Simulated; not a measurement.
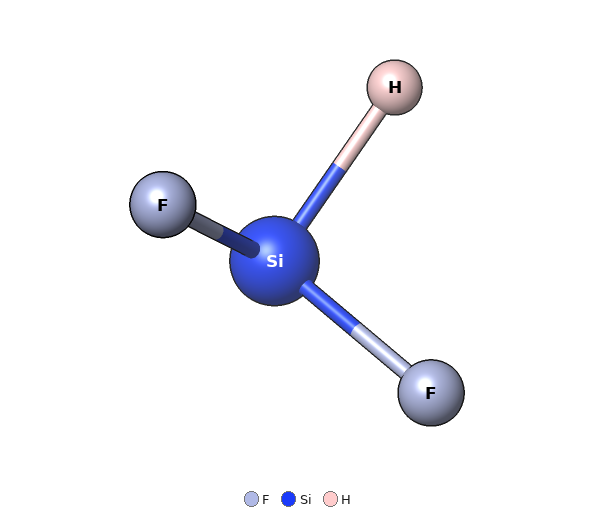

State: charge −1, singlet. Computed geometry: PBE0-D4/def2-TZVPD optimisation. No frequency run is at hand to confirm it as a minimum. Level of theory: RHF-CCSD(T), frozen core/def2-TZVPPD.

Computed properties:

The species is F2HSi(-) (`F[SiH-]F`).
- T1 diagnostic: 0.014

The CCSD(T)/def2-TZVPPD run behind this (4 atoms in its input) needed 5.5 s of wall time on 2 threads of Arm Neoverse V2. The host was shared with other jobs. The program was a development build.
